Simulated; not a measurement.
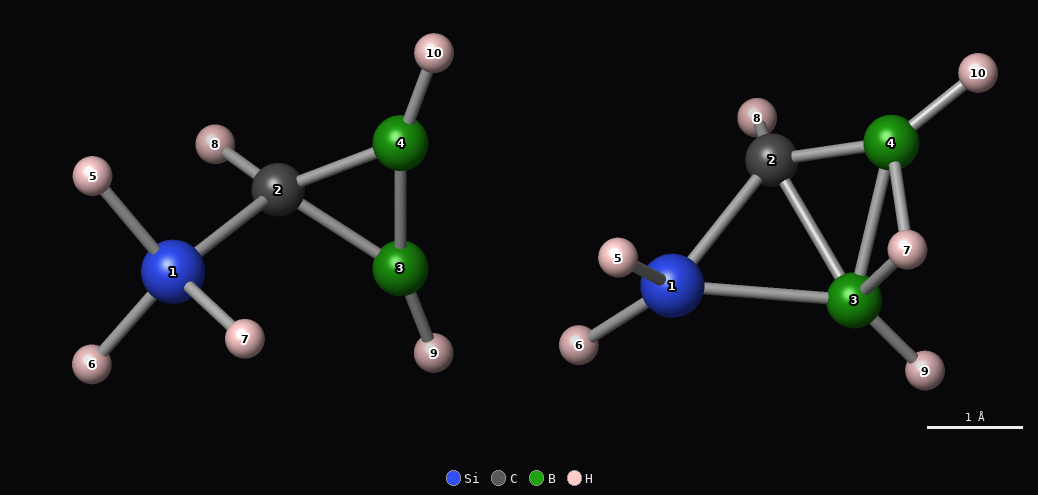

Two geometries of CH₆B₂Si, drawn at one scale. One is the start of a relaxation, the other its converged end. The picture is a ball-and-stick view, seen at a tilt.

Level of theory: RKS PBE0-D4/def2-TZVP. Settings: force threshold 0.005 eV/Å; at most 200 steps.

Which geometry has the lower energy?

Answer. The right one is the relaxed one. The largest move after the best rigid fit is that of H7, 1.92 Å. By element the largest moves are H 1.92 Å, B 1.07 Å, Si 0.47 Å, C 0.43 Å. Near-neighbour distances that change, for instance: B3–H7 3.094 → 1.311 Å, B4–H7 3.098 → 1.372 Å, Si1–H7 1.467 → 2.603 Å, Si1–B3 2.813 → 1.948 Å. New bonds form, among them: B3–H7 (3.09 → 1.31 Å), B4–H7 (3.10 → 1.37 Å), Si1–B3 (2.81 → 1.95 Å). Bonds break, among them: Si1–H7 (1.47 → 2.60 Å). Among the angles between lasting bonds that change: Si1–C2–B3 109.1° → 65.2°, B4–B3–H9 162.3° → 122.1°, B3–B4–H10 162.2° → 142.6°. After 43 accepted moves (49 points after the start) the energy has fallen by 121.2 kJ/mol. Largest force component: 0.93 eV/Å at the start, 0.0038 eV/Å at the end. The line search rejected the trial steps at points 10, 14, 28, 42, 44, 47 of the run. The run took 3.4 min on 2 threads of Intel Xeon Platinum 8223CL @ 3.00GHz (shared host).
